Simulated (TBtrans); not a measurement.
# What passes: C₂ chain between two Cr chains

The transmission of a C₂ chain between two Cr chains, at zero bias (PBE in SIESTA and TBtrans, DZP basis). The grey steps count the channels that the perfect lead has open at each energy, the most that could pass.

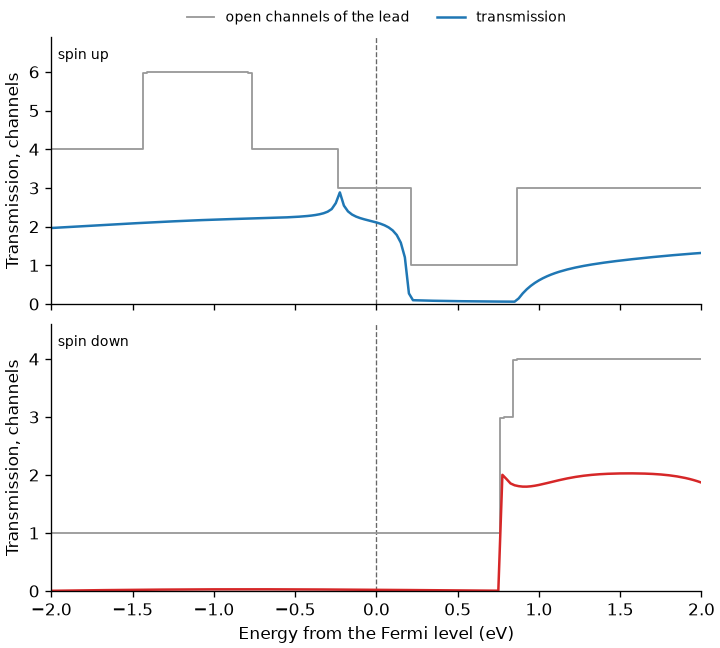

At the Fermi level 2.11 of three spin-up and 0.0203 of one spin-down channel get through, together 1.06 G₀ (G₀ = 2e²/h, both spins of one channel). The leads are straight, evenly spaced chains, which a free chain of such atoms needn't be.

Unless a measurement is named, the values are calculated.

Run time: 5.8 s on 4 MPI ranks of Arm Neoverse V1, shared host (TBtrans, transmission, PBE, spin-polarised, Cr6C, 14 atoms, k-mesh 1×1×2, basis DZP, transverse mesh 1×1). The earlier runs whose files it reads are not counted.
